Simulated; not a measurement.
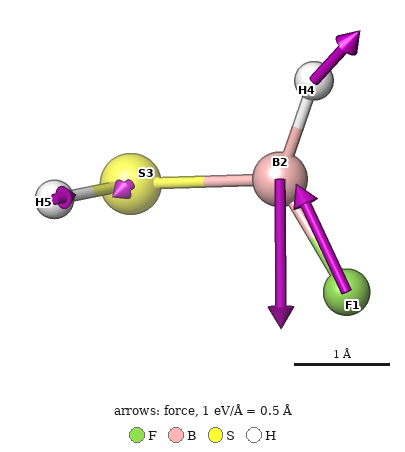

Starting geometry of BH$_{2}$SF (coarse preliminary run) with the computed forces as purple arrows. The picture is a ball-and-stick view, seen at a tilt.

The start comes from a force field.

Computed with an electronic-structure code, RKS PBE-D4/def2-SVP. Set-up: force threshold 0.03 eV/Å; at most 200 steps.

> What follows when this structure is relaxed?

It isn't relaxed: the largest force vector, on B2, is 3.19 eV/Å. The final displacements have little in common with the starting forces (cosine between the two patterns 0.20). After 9 geometry steps the energy has fallen by 75.8 kJ/mol. Largest force component: 2.9 eV/Å at the start, 0.018 eV/Å at the end. H5 moves most after the best rigid fit: 0.77 Å. By element the largest moves are H 0.77 Å, S 0.73 Å, F 0.47 Å, B 0.16 Å. Among the contacts that change: F1–B2 1.397 → 1.333 Å, B2–H4 1.156 → 1.215 Å, B2–S3 1.858 → 1.807 Å, S3–H5 1.389 → 1.361 Å. Among the angles between lasting bonds that change: S3–B2–H4 117.0° → 122.8°, F1–B2–H4 123.9° → 119.3°. Among other motions, groups turn about B2–S3 by about 90°. The run took roughly 10 core-seconds on a shared host.
